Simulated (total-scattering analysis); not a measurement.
# Which pairs make the peaks of G(r)? The case of methanol

Methanol at 300 K, in a periodic box of 96 atoms; ab initio molecular dynamics, DFT, PBE, plane waves, PAW, Langevin thermostat, no spin, fixed volume, run in the unnamed code. The density is 0.79 g/cm³, the mean pressure 0.5 GPa. All curves are averages over 0.7 ps. Such a short run of a small cell gives bond lengths well, but not slow rearrangements or the number of rare bonds. It starts from the last frame of a classical run.

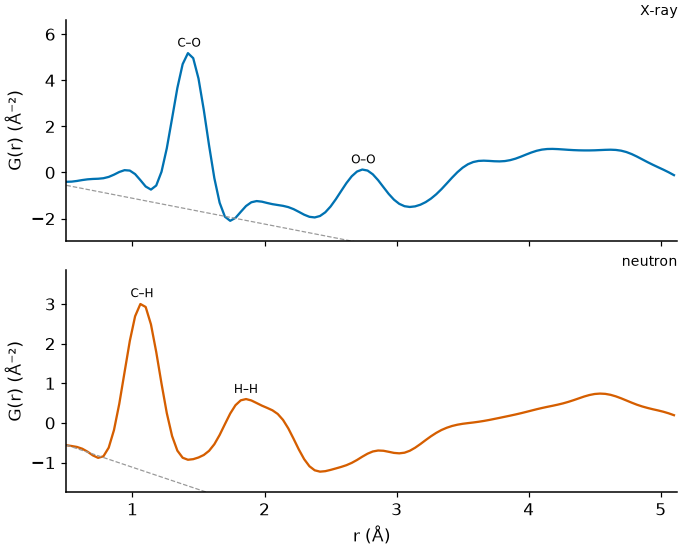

In the X-ray curve the peak at 1.43 Å comes mainly from C–O pairs and that at 2.75 Å from O–O pairs. In the neutron curve the peak at 1.07 Å comes mainly from C–H pairs and that at 1.86 Å from H–H pairs. X-rays bring out C–O (30 % of their weight at Q = 0, 5 % for neutrons), neutrons H–H (46 % against 5 %). Hydrogen is taken as deuterium. At small r no two atoms meet, and G(r) follows −4πρ₀r (dashed) with ρ₀ = 0.0891 atoms per Å³. Measured curves are checked by that slope. The curves include the broadening of a measurement up to Q = 20 Å⁻¹ with a Lorch window.

Unless a measurement is named, the values are calculated.

The run (unnamed code, dynamics of 975 steps, PBE, H4CO, 96 atoms, k-mesh 1×1×1, cutoff 420 eV) took 58 min on 4 threads of Arm Neoverse V1, shared host.
